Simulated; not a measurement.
# B2Se: one candidate of a structure search, part 2 of 2

The task: take a trial cell of B2Se to zero force and stress.

DFT PBE, scalar-relativistic, plane waves, PAW. Earlier steps stand in the parts before.

**4. Final relaxation**

The end of the coarse run is made exact in the group found at a tolerance of 0.06 Å and reduced to its primitive cell.

input.yaml

```yaml
crystal:
  lattice:
    - [2.6104297916, 0.0, 0.0]
    - [0.0, 2.6104297916, 0.0]
    - [0.0, 0.0, 5.982806418]
  atoms:
    - { symbol: B, position: [0.0, 0.0, 0.8690159268] }
    - { symbol: B, position: [0.0, 0.0, 0.1309840732] }
    - { symbol: Se, position: [0.0, 0.0, 0.5] }
basis:
  ecutwfc: 420
kpoints:
  mp_grid: { grid: [18, 18, 8] }
hamiltonian:
  xc: pbe
scf:
  occupations: { method: gaussian, width: 0.1 }
output:
  forces: true
  stress: true
  eigenvalues: true
relax:
  adjacent_minimum: "off"
  f_tol: 0.01
  max_steps: 80
  cell: { stress_tol: 0.05 }
```

Command:

```
dft run input.yaml --threads 1 --pin off --max-ram 2560MiB --backend cpu --events-out ev --progress --plain --runs-dir out
```

What it wrote:

```text
Warning: RAYON_NUM_THREADS=1 ignored (pool sized by the plan → 1); use --threads N
Engine: dft, aarch64-unknown-linux-gnu
Pseudopotentials: kind: paw
Pseudopotential: B, paw, valence charge 3, recommended cutoff 420 eV (normal), B.paw
Pseudopotential: Se, paw, valence charge 16, recommended cutoff 420 eV (normal), Se.paw
Functional definition: PBE
  parameter kappa = 0.804
  parameter beta = 0.06672455060314922
  exchange = pbe_x(kappa = kappa, mu = beta*pi^2/3)
  correlation = pbe_c(beta = beta)
Crystal: 3 atoms, lattice volume = 40.769 Å³
Basis set: ecut = 420 eV, 791 PW (Γ), exchange–correlation on 36×36×80 points (8 copies of the dense FFT grid, shifted against one another)
Bands: 15, of which v1, the nominal top of the filled ones, is band 11 counted from 1 (10 counted from 0)
Symmetry: 16 space group operations
Space group: P4/mmm (ITA 123), of the structure as read, at distance tolerance 3.4e-5 Å
k-points: 275 of 2592
Non-local potential: B, projectors of the file, l = 0: 2, l = 1: 2, l = 2: 1
Non-local potential: Se, projectors of the file, l = 0: 2, l = 1: 2, l = 2: 3, l = 3: 1
PAW form: soft (Blöchl's): semilocal exchange-correlation on the pseudo side does not see the compensation charge
PAW one-centre angular grid: B, 110 points (default); XC on 64 Gauss nodes
PAW one-centre angular grid: Se, 590 points (default); XC on 64 Gauss nodes
Initial density: superposition of atomic densities (neutral atoms: chi_scale 0, normalization atom), corrected by the library's trained network
Initial wavefunctions: pseudopotential atomic-orbital guess
Functional: x = pbe(κ = 0.804, μ = 0.2195149727645171), c = pbe(β = 0.06672455060314922)
SCF iter   1: F=—  HF=-5776.266679 eV  |F-HF|=—  |Δ(HF+E_count)|=         —  Δρ=5.84e-3  dr2=2.64e-2  ethr=1.77e-3  ⟨swp⟩=5.1  Hψ=21320  notcnv=0
preconditioner: auto → none  [metal: Δε(μ)=0.011 eV  Ē_g=9.674 eV  σ=0.100 eV  W_gap=0.06  n_scr=8 (ndim 8)  ℏωp=20.1 eV  f_vac=0.000  D(μ)=1.25/eV (n_scr^D=4)  sad-step TF]
SCF iter   2: F=—  HF=-5776.265096 eV  |F-HF|=—  |Δ(HF+E_count)|=   1.58e-3  Δρ=3.84e-3  dr2=1.63e-2  ethr=1.20e-4  ⟨swp⟩=1.0  Hψ=6325  notcnv=0
SCF iter   3: F=—  HF=-5776.262562 eV  |F-HF|=—  |Δ(HF+E_count)|=   2.53e-3  Δρ=6.16e-4  dr2=1.32e-4  ethr=7.42e-5  ⟨swp⟩=2.0  Hψ=5178  notcnv=0
SCF iter   4: F=—  HF=-5776.262522 eV  |F-HF|=—  |Δ(HF+E_count)|=   3.96e-5  Δρ=2.02e-4  dr2=1.23e-5  ethr=6.00e-7  ⟨swp⟩=2.0  Hψ=7098  notcnv=0
SCF iter   5: F=—  HF=-5776.262474 eV  |F-HF|=—  |Δ(HF+E_count)|=   4.86e-5  Δρ=6.07e-5  dr2=6.60e-7  ethr=5.58e-8  ⟨swp⟩=2.0  Hψ=7094  notcnv=0
SCF iter   6: F=-5776.262475 eV  HF=-5776.262475 eV  |F-HF|=1.23e-8  |Δ(HF+E_count)|=   1.15e-6  Δρ=9.78e-6  dr2=2.90e-8  ethr=4.55e-10  ⟨swp⟩=5.8  Hψ=19209  notcnv=0
SCF 1 converged in 6 iterations: F = -5776.262475 eV  dr2 = 2.90e-8
relax step   1: F+E_penalty+E_count = -5776.26247488 eV  Δ(F+E_penalty+E_count) = +0.000e0 eV  max|allowed force component| = 4.780e-1 eV/Å  Δτ_max = 0.0000 Å  P = +0.357 GPa  Ω = 40.769 Å³  (6 SCF iters, dr2 threshold 1.00e-7 eV, accepted)
Crystal: 3 atoms, lattice volume = 40.058 Å³
Basis set: ecut = 420 eV, 769 PW (Γ), exchange–correlation on 36×36×80 points (8 copies of the dense FFT grid, shifted against one another)
Initial density: handed on by an earlier stage of this run
Initial wavefunctions: those handed on with the density
iter 1 solved again at ethr=5.00e-6 eV; its pass at ethr=3.10e-3 eV (dr2=1.10e-3 eV) is discarded
SCF iter   1: F=—  HF=-5776.275328 eV  |F-HF|=—  |Δ(HF+E_count)|=         —  Δρ=1.71e-3  dr2=1.07e-3  ethr=5.00e-6  ⟨swp⟩=2.0  Hψ=26588  notcnv=0
preconditioner: auto → none  [metal: Δε(μ)=0.008 eV  Ē_g=9.730 eV  σ=0.100 eV  W_gap=0.05  n_scr=8 (ndim 8)  ℏωp=20.3 eV  f_vac=0.000  D(μ)=0.74/eV (n_scr^D=2)]
SCF iter   2: F=—  HF=-5776.275107 eV  |F-HF|=—  |Δ(HF+E_count)|=   2.21e-4  Δρ=6.98e-4  dr2=1.17e-4  ethr=4.88e-6  ⟨swp⟩=1.9  Hψ=4920  notcnv=0
SCF iter   3: F=—  HF=-5776.275081 eV  |F-HF|=—  |Δ(HF+E_count)|=   2.59e-5  Δρ=1.24e-4  dr2=2.90e-6  ethr=5.30e-7  ⟨swp⟩=2.0  Hψ=5233  notcnv=0
iter 4 did not close the SCF: its close was put off for the readings that it lacked (scf_convergence_deferred on its scf_iter line)
SCF iter   4: F=-5776.275083 eV  HF=-5776.275083 eV  |F-HF|=9.55e-9  |Δ(HF+E_count)|=   2.28e-6  Δρ=1.14e-5  dr2=3.59e-8  ethr=1.32e-8  ⟨swp⟩=2.2  Hψ=5380  notcnv=0
iter 5 did not close the SCF: its close was put off for the readings that it lacked (scf_convergence_deferred on its scf_iter line)
SCF iter   5: F=-5776.275083 eV  HF=-5776.275083 eV  |F-HF|=1.56e-9  |Δ(HF+E_count)|=   2.09e-8  Δρ=1.89e-6  dr2=2.71e-9  ethr=1.63e-10  ⟨swp⟩=2.0  Hψ=5671  notcnv=0
SCF iter   6: F=-5776.275083 eV  HF=-5776.275083 eV  |F-HF|=3.37e-11  |Δ(HF+E_count)|=  2.02e-10  Δρ=4.18e-7  dr2=2.89e-11  ethr=1.23e-11  ⟨swp⟩=2.2  Hψ=11966  notcnv=0
SCF 2 converged in 6 iterations: F = -5776.275083 eV  dr2 = 2.89e-11
relax step   2: F+E_penalty+E_count = -5776.27508327 eV  Δ(F+E_penalty+E_count) = -1.261e-2 eV  max|allowed force component| = 2.751e-1 eV/Å  Δτ_max = 0.0032 Å  P = +0.721 GPa  Ω = 40.058 Å³  energy of the carried Pulay correction = +4.317e-4 eV  (6 SCF iters, dr2 threshold 3.00e-7 eV, accepted)
Crystal: 3 atoms, lattice volume = 40.214 Å³
iter 1 solved again at ethr=1.27e-5 eV; its pass at ethr=3.10e-3 eV (dr2=2.79e-3 eV) is discarded
SCF iter   1: F=—  HF=-5776.277574 eV  |F-HF|=—  |Δ(HF+E_count)|=         —  Δρ=1.99e-3  dr2=2.84e-3  ethr=1.27e-5  ⟨swp⟩=1.0  Hψ=22196  notcnv=0
preconditioner: auto → none  [metal: Δε(μ)=0.002 eV  Ē_g=9.715 eV  σ=0.100 eV  W_gap=0.01  n_scr=8 (ndim 8)  ℏωp=20.3 eV  f_vac=0.000  D(μ)=0.77/eV (n_scr^D=2)]
SCF iter   2: F=—  HF=-5776.276827 eV  |F-HF|=—  |Δ(HF+E_count)|=   7.47e-4  Δρ=6.18e-4  dr2=1.63e-4  ethr=1.27e-5  ⟨swp⟩=2.0  Hψ=4727  notcnv=0
SCF iter   3: F=—  HF=-5776.276748 eV  |F-HF|=—  |Δ(HF+E_count)|=   7.93e-5  Δρ=1.14e-4  dr2=4.01e-6  ethr=7.41e-7  ⟨swp⟩=2.0  Hψ=5122  notcnv=0
iter 4 did not close the SCF: its close was put off for the readings that it lacked (scf_convergence_deferred on its scf_iter line)
SCF iter   4: F=-5776.276748 eV  HF=-5776.276748 eV  |F-HF|=2.12e-8  |Δ(HF+E_count)|=   2.52e-7  Δρ=1.98e-5  dr2=6.13e-8  ethr=1.82e-8  ⟨swp⟩=2.0  Hψ=5489  notcnv=0
iter 5 did not close the SCF: its close was put off for the readings that it lacked (scf_convergence_deferred on its scf_iter line)
SCF iter   5: F=-5776.276748 eV  HF=-5776.276748 eV  |F-HF|=2.54e-9  |Δ(HF+E_count)|=   4.28e-8  Δρ=5.74e-6  dr2=5.60e-9  ethr=2.79e-10  ⟨swp⟩=2.0  Hψ=7114  notcnv=0
SCF iter   6: F=-5776.276748 eV  HF=-5776.276748 eV  |F-HF|=7.64e-11  |Δ(HF+E_count)|=   1.80e-9  Δρ=7.91e-7  dr2=1.15e-10  ethr=2.54e-11  ⟨swp⟩=1.2  Hψ=12987  notcnv=0
SCF 3 converged in 6 iterations: F = -5776.276748 eV  dr2 = 1.15e-10
relax step   3: F+E_penalty+E_count = -5776.27674764 eV  Δ(F+E_penalty+E_count) = -1.664e-3 eV  max|allowed force component| = 2.560e-2 eV/Å  Δτ_max = 0.0052 Å  P = -0.150 GPa  Ω = 40.214 Å³  energy of the carried Pulay correction = +3.365e-4 eV  (6 SCF iters, dr2 threshold 3.00e-7 eV, accepted)
Crystal: 3 atoms, lattice volume = 40.158 Å³
iter 1 solved again at ethr=2.56e-7 eV; its pass at ethr=3.10e-3 eV (dr2=5.62e-5 eV) is discarded
SCF iter   1: F=—  HF=-5776.276864 eV  |F-HF|=—  |Δ(HF+E_count)|=         —  Δρ=2.20e-4  dr2=5.56e-5  ethr=2.56e-7  ⟨swp⟩=1.2  Hψ=22220  notcnv=0
preconditioner: auto → none  [metal: Δε(μ)=0.004 eV  Ē_g=9.717 eV  σ=0.100 eV  W_gap=0.02  n_scr=8 (ndim 8)  ℏωp=20.3 eV  f_vac=0.000  D(μ)=0.76/eV (n_scr^D=2)]
SCF iter   2: F=—  HF=-5776.276815 eV  |F-HF|=—  |Δ(HF+E_count)|=   4.87e-5  Δρ=6.34e-5  dr2=2.83e-6  ethr=2.53e-7  ⟨swp⟩=2.0  Hψ=4757  notcnv=0
iter 3 did not close the SCF: its close was put off for the readings that it lacked (scf_convergence_deferred on its scf_iter line)
SCF iter   3: F=-5776.276814 eV  HF=-5776.276814 eV  |F-HF|=2.17e-8  |Δ(HF+E_count)|=   6.57e-7  Δρ=1.32e-5  dr2=7.13e-8  ethr=1.29e-8  ⟨swp⟩=2.0  Hψ=4834  notcnv=0
iter 4 did not close the SCF: its close was put off for the readings that it lacked (scf_convergence_deferred on its scf_iter line)
SCF iter   4: F=-5776.276814 eV  HF=-5776.276814 eV  |F-HF|=1.39e-9  |Δ(HF+E_count)|=   1.68e-9  Δρ=2.98e-6  dr2=2.12e-9  ethr=3.24e-10  ⟨swp⟩=2.0  Hψ=7005  notcnv=0
iter 5 did not close the SCF: its close was put off for the readings that it lacked (scf_convergence_deferred on its scf_iter line)
SCF iter   5: F=-5776.276814 eV  HF=-5776.276814 eV  |F-HF|=2.05e-10  |Δ(HF+E_count)|=  9.28e-11  Δρ=1.24e-6  dr2=2.83e-10  ethr=9.63e-12  ⟨swp⟩=2.0  Hψ=7015  notcnv=0
SCF iter   6: F=-5776.276814 eV  HF=-5776.276814 eV  |F-HF|=6.37e-12  |Δ(HF+E_count)|=  2.34e-10  Δρ=7.97e-8  dr2=1.47e-12  ethr=1.28e-12  ⟨swp⟩=1.6  Hψ=11237  notcnv=0
SCF 4 converged in 6 iterations: F = -5776.276814 eV  dr2 = 1.47e-12
relax step   4: F+E_penalty+E_count = -5776.27681439 eV  Δ(F+E_penalty+E_count) = -6.675e-5 eV  max|allowed force component| = 1.008e-3 eV/Å  Δτ_max = 0.0004 Å  P = -0.008 GPa  Ω = 40.158 Å³  energy of the carried Pulay correction = +3.703e-4 eV  (6 SCF iters, dr2 threshold 1.19e-7 eV, accepted)
Basis set: ecut = 420 eV, 769 PW (Γ), exchange–correlation on 36×36×90 points (8 copies of the dense FFT grid, shifted against one another)
Initial wavefunctions: pseudopotential atomic-orbital guess (no wavefunctions were taken with the density)
iter 1 solved again at ethr=1.48e-8 eV; its pass at ethr=3.10e-3 eV (dr2=3.26e-6 eV) is discarded
SCF iter   1: F=—  HF=-5776.276522 eV  |F-HF|=—  |Δ(HF+E_count)|=         —  Δρ=1.70e-4  dr2=2.64e-7  ethr=1.48e-8  ⟨swp⟩=3.0  Hψ=32457  notcnv=0
preconditioner: auto → none  [metal: Δε(μ)=0.005 eV  Ē_g=9.718 eV  σ=0.100 eV  W_gap=0.03  n_scr=8 (ndim 8)  ℏωp=20.3 eV  f_vac=0.000  D(μ)=0.76/eV (n_scr^D=2)]
SCF iter   2: F=—  HF=-5776.276539 eV  |F-HF|=—  |Δ(HF+E_count)|=   1.70e-5  Δρ=8.49e-5  dr2=6.65e-8  ethr=1.20e-9  ⟨swp⟩=1.2  Hψ=4503  notcnv=0
SCF iter   3: F=—  HF=-5776.276552 eV  |F-HF|=—  |Δ(HF+E_count)|=   1.35e-5  Δρ=4.11e-6  dr2=5.67e-10  ethr=3.02e-10  ⟨swp⟩=2.0  Hψ=5276  notcnv=0
iter 4 did not close the SCF: its close was put off for the readings that it lacked (scf_convergence_deferred on its scf_iter line)
SCF iter   4: F=-5776.276552 eV  HF=-5776.276552 eV  |F-HF|=1.09e-11  |Δ(HF+E_count)|=   2.92e-8  Δρ=2.95e-7  dr2=1.63e-11  ethr=2.58e-12  ⟨swp⟩=2.0  Hψ=7139  notcnv=0
iter 5 did not close the SCF: its close was put off for the readings that it lacked (scf_convergence_deferred on its scf_iter line)
SCF iter   5: F=-5776.276552 eV  HF=-5776.276552 eV  |F-HF|=1.82e-12  |Δ(HF+E_count)|=  1.55e-11  Δρ=4.75e-8  dr2=2.41e-13  ethr=1.00e-12  ⟨swp⟩=1.0  Hψ=4125  notcnv=0
iter 6 did not close the SCF: its close was put off for the readings that it lacked (scf_convergence_deferred on its scf_iter line)
SCF iter   6: F=-5776.276552 eV  HF=-5776.276552 eV  |F-HF|=9.09e-13  |Δ(HF+E_count)|=  3.64e-12  Δρ=8.84e-9  dr2=1.23e-14  ethr=1.00e-12  ⟨swp⟩=1.0  Hψ=4125  notcnv=0
iter 7 did not close the SCF: its close was put off for the readings that it lacked (scf_convergence_deferred on its scf_iter line)
SCF iter   7: F=-5776.276552 eV  HF=-5776.276552 eV  |F-HF|=9.09e-13  |Δ(HF+E_count)|=    0.00e0  Δρ=1.80e-9  dr2=1.31e-15  ethr=1.00e-12  ⟨swp⟩=1.0  Hψ=4125  notcnv=0
SCF iter   8: F=-5776.276552 eV  HF=-5776.276552 eV  |F-HF|=9.09e-13  |Δ(HF+E_count)|=  1.82e-12  Δρ=4.09e-10  dr2=2.96e-17  ethr=1.00e-12  ⟨swp⟩=2.0  Hψ=11448  notcnv=0
SCF 5 converged in 8 iterations: F = -5776.276552 eV  dr2 = 2.96e-17
relax step   5: F+E_penalty+E_count = -5776.27655208 eV  Δ(F+E_penalty+E_count) = +2.623e-4 eV  max|allowed force component| = 1.383e-3 eV/Å  Δτ_max = 0.0000 Å  P = -0.015 GPa  Ω = 40.158 Å³  stress off target by 2.32e-2 GPa  SCF on the basis re-selected at this cell (its energy is not comparable with the rows above)  (8 SCF iters)
basis re-selected at this cell: Δ(F+E_penalty+E_count) = +2.623e-4 eV, ΔP = -0.007 GPa vs the last step (what re-selecting the basis moved, of the pressure what is left beyond the Pulay correction that the steps carried, after the strain that the cell walked since its last selection, with what the two solves' SCF thresholds leave and, on support functions, any second-order correction that the steps lacked; it is no measure of the basis error at this ecutwfc). The dense FFT grid was sized anew with the basis: this SCF ran on 18×18×45 points, the steps before it on 18×18×40, so part of this shift can come from that change (see relax.cell in the input reference). This SCF's stress stands 2.32e-2 GPa from its target on what of the cell is left free (relax.cell.stress_tol is 5.00e-2 GPa) and its largest allowed force component is 1.38e-3 eV/Å (relax.f_tol is 1.00e-2 eV/Å): within both
SCF converged after 8 iterations
Free energy (F): -5776.276552 eV
Harris-Foulkes:  -5776.276552 eV  (|F-HF|=9.09e-13)
Internal energy: -5776.272745 eV  (E = F + TS)
E sigma→0 (E₀):  -5776.274649 eV
Entropy (-TS):   -0.003807 eV (-1.269 meV/atom)
Fermi energy:    9.153931 eV
--- Per-component energies (eV) ---
  E_band       = -370.778506
  E_kinetic    = 201.902412
  E_local      = -3038.537400  (includes V_loc(G=0)·N_el)
  E_nonlocal   = -566.448154
  E_hartree    = 1495.256548
  E_xc         = -164.159521
  E_vxc        = -168.888653  (∫ρ·V_xc dr)
  E_paw        = -2069.871218  (= ΣΔE_a)
  E_vpaw       = 210.680772  (= ΣTr[D̂ρ^β])
  E_aug_tail   = -0.000579  (compensation charges beyond the density's cutoff)
  E_ewald      = -1634.414833
  E_smearing   = -0.003807  (= −TS)
  E_closure    = 0.000000  (closes the sum)
  Σ components = -5776.276552   (vs F -5776.276552, Δ=0.00e0)
--- Forces (eV/Å), atoms counted from 1 ---
  atom   1  B      0.00000000     0.00000000    -0.00138299
  atom   2  B      0.00000000     0.00000000     0.00138299
  atom   3  Se    -0.00000000     0.00000000     0.00000000
  max |Σ_I F_I| component: 4.93e-32 eV/Å
--- Stress (GPa, compression-positive) ---
       -0.010901       0.000000       0.000000
        0.000000      -0.010901       0.000000
        0.000000       0.000000      -0.023167
  P = ⅓ Tr σ = -0.0150 GPa (-0.150 kbar)
--- Band table (eV; the first three rows and the last of 275) ---
  k-point 0: bands = ["-40.3080", "-40.2896", "-40.2592", "-40.2592", "-40.2391", "-8.6062", "-1.2470", "-0.3351", "7.8947", "10.2713", "11.5162", "11.5162", "14.1327", "14.1327", "17.2567"]
  k-point 1: bands = ["-40.3080", "-40.2896", "-40.2592", "-40.2592", "-40.2391", "-8.6029", "-1.5317", "0.0811", "7.2058", "10.9990", "11.5473", "11.5473", "14.0172", "14.0172", "17.3995"]
  k-point 2: bands = ["-40.3080", "-40.2896", "-40.2592", "-40.2592", "-40.2391", "-8.5949", "-1.9143", "0.8445", "6.0296", "11.6302", "11.6302", "12.2684", "13.7559", "13.7559", "17.5404"]
  k-point 274: bands = ["-40.2771", "-40.2764", "-40.2764", "-40.2538", "-40.2079", "-2.0866", "3.1318", "3.1318", "3.9679", "5.8959", "6.9209", "6.9209", "11.1512", "11.6783", "12.2022"]
--- Relaxed structure (4 steps of the walk, 4 accepted, 1 SCFs on fresh bases) ---
  F+E_penalty+E_count = -5776.27655208 eV   max|allowed force component| = 1.383e-3 eV/Å   (the final SCF, on the basis selected at the relaxed cell)
  cell:  # Å, volume = 40.1584 Å³
    - [2.581392345646434, -1.825938674831939e-35, 0.0]
    - [-1.825938674831939e-35, 2.581392345646434, 0.0]
    - [0.0, 0.0, 6.026550901799032]
  atoms:
    - { symbol: B, position: [-9.414414683847224e-36, 8.043058733543795e-87, 0.8676737950446629] }
    - { symbol: B, position: [-9.414414683847224e-36, 8.043058733543795e-87, 0.13232620495533723] }
    - { symbol: Se, position: [1.8828829367694448e-35, -1.608611746708759e-86, 0.5] }
```

Wall time 78 s (1 thread of Arm Neoverse N1, shared host); peak memory 0.44 GiB.

The steps of the relaxation:

| step | energy from step 1 (eV/cell) | largest force component (eV/Å) | pressure (GPa) | volume (Å³) |
| --- | --- | --- | --- | --- |
| 1 | 0.0000 | 0.4780 | 0.36 | 40.77 |
| 2 | -0.0126 | 0.2751 | 0.72 | 40.06 |
| 3 | -0.0143 | 0.0256 | -0.15 | 40.21 |
| 4 | -0.0143 | 0.0010 | -0.01 | 40.16 |
| 5 | -0.0141 | 0.0014 | -0.01 | 40.16 |

Step 1 is the start. Step 5 repeats the geometry before it on a plane-wave basis chosen anew for that cell, so its energy need not be comparable with the rows above.

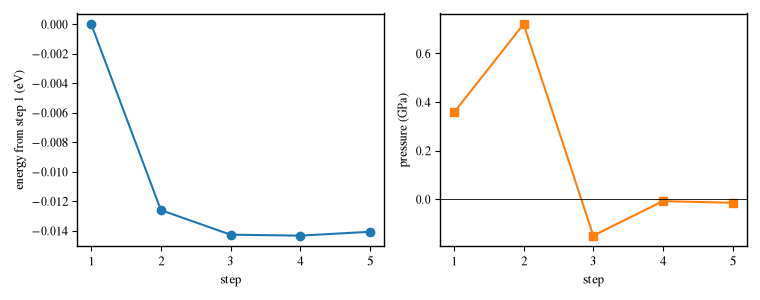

Energy and pressure along the relaxation.

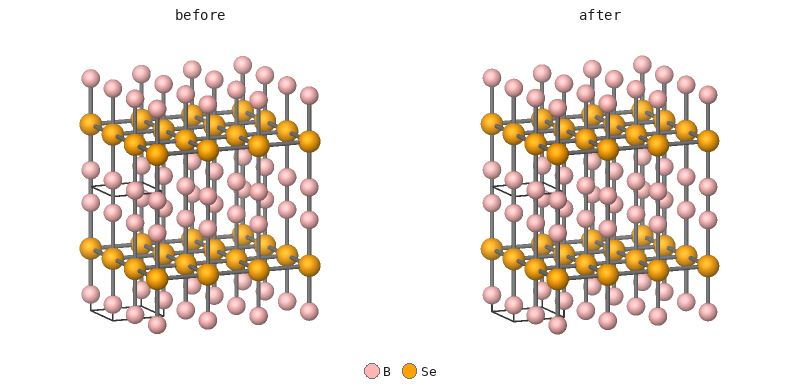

Before and after, at one scale. The change is too small to see at this scale.

|  | before | after | change |
| --- | --- | --- | --- |
| a (Å) | 2.610 | 2.581 | -1.1 % |
| b (Å) | 2.610 | 2.581 | -1.1 % |
| c (Å) | 5.983 | 6.027 | +0.7 % |
| volume (Å³/atom) | 13.59 | 13.39 | -1.5 % |
| shortest distance (Å) | 1.567 | 1.595 | +1.8 % |
| space group (0.01 Å) | P4/mmm | P4/mmm | same |

Forces and stress were held to the start's 16 operations: a distortion of lower symmetry was not tested.

**5. Results**

This closing draws on all 2 parts. Changes of volume or cell count from the first structure of part 1.

```
                              quantity                                                                      value
symmetry at the end (tolerance 0.05 Å)                                               space group P4/mmm (No. 123)
                     conventional cell  a = 2.581 Å, b = 2.581 Å, c = 6.027 Å, α = 90.00°, β = 90.00°, γ = 90.00°
                                volume                                                              13.39 Å³/atom
              energy over the elements                                                              +1.54 eV/atom
                       gap on the mesh                                                               none (metal)
```

**Reading.** The space group P4/mmm (No. 123) is kept, and the volume per atom shrinks by 9.8 % from the first guess. The formation energy is positive, so the separate elements lie lower. No finished test with a distortion of lower symmetry is shown, so the end may be a saddle point. The final runs have no spin polarisation, so no magnetic state was tried and one may lie lower.
